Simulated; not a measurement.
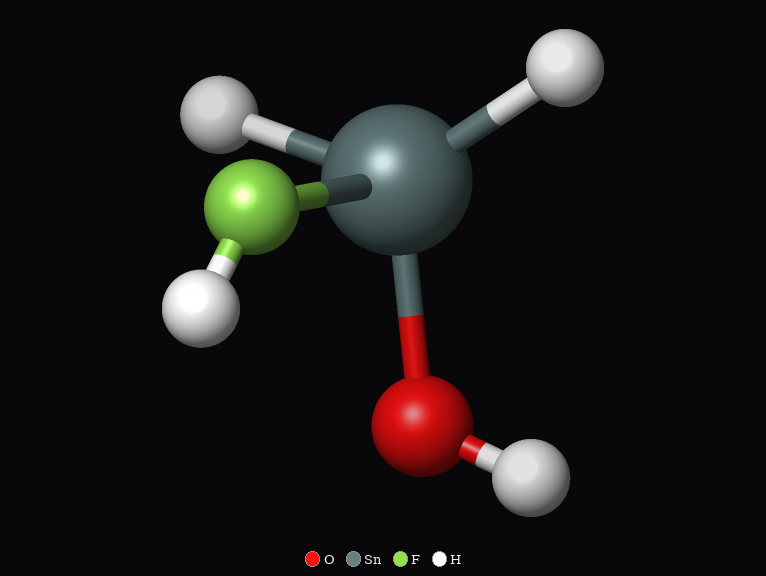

The species has charge +1 and is a spin singlet. The geometry was computed by an optimisation with PBE0-D4/def2-TZVP. No frequency run is at hand to confirm it as a minimum. Properties computed with RKS PBE0-D4/def2-TZVPP, core potentials on Sn.

> What is the dispersion correction?

−6.5 kJ/mol.

> What is the HOMO energy (Kohn–Sham orbital)?

−14.68 eV.

> Estimate the HOMO–LUMO gap.

7.55 eV.

Cost: the PBE0-D4/def2-TZVPP run behind this (7 atoms in its input) needed 2.3 s (wall time) on 2 threads of Arm Neoverse V1. The host was shared, and the program was a development build.
